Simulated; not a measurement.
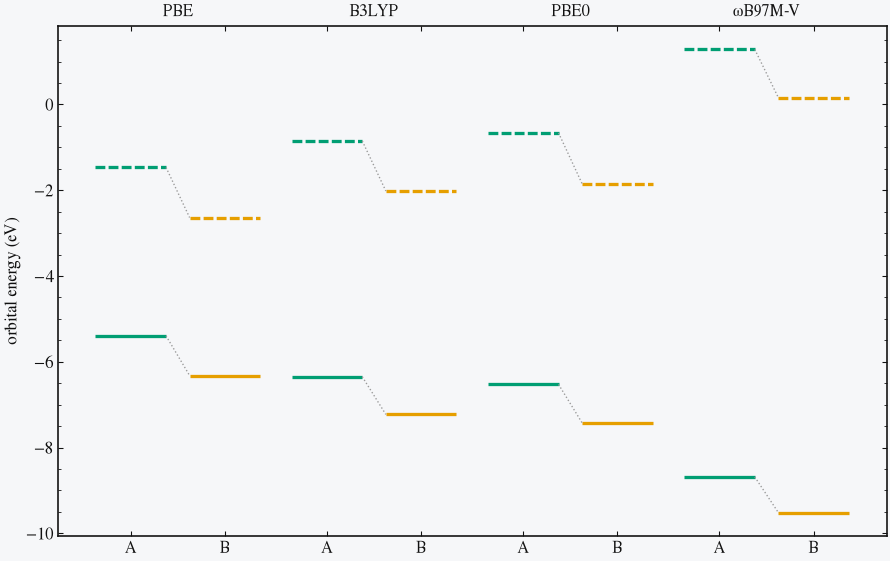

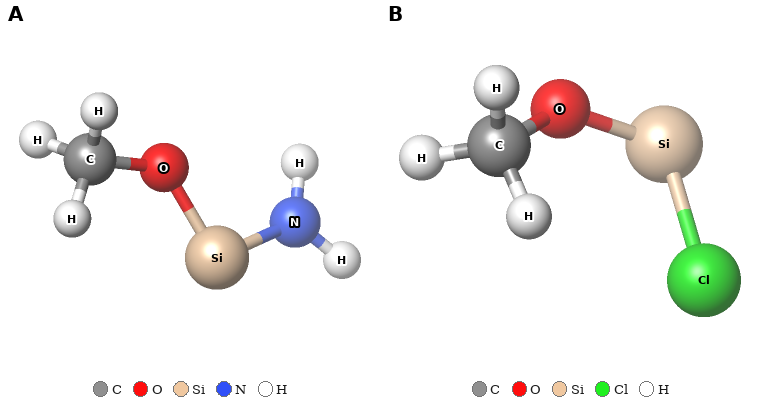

One change: A, CH₅NOSi (SMILES CO[Si]N), becomes B, CH₃ClOSi (SMILES CO[Si]Cl). NH₂ on Si is replaced by Cl. HOMO (solid) and LUMO (dashed) computed in def2-TZVPP at PBE0-D4/def2-TZVP geometries, both minima by their frequencies, gas phase. Empty levels above zero depend strongly on the basis.

What does the change do to HOMO and LUMO?

PBE: the HOMO falls by 0.93 eV, the LUMO falls by 1.17 eV, and the separation goes from 3.93 to 3.68 eV. B3LYP: the HOMO falls by 0.88 eV, the LUMO falls by 1.17 eV, and the separation goes from 5.50 to 5.21 eV. PBE0: the HOMO falls by 0.90 eV, the LUMO falls by 1.18 eV, and the separation goes from 5.86 to 5.58 eV. ωB97M-V: the HOMO falls by 0.83 eV, the LUMO falls by 1.12 eV, and the separation goes from 9.97 to 9.68 eV.

Do the functionals agree on the effect?

They agree on the direction for both levels; the HOMO shift lies between −0.93 and −0.83 eV and the LUMO shift between −1.18 and −1.12 eV, while the separations themselves differ by up to 6.0 eV between functionals.

Known limits of this run: one conformer of each flexible molecule.
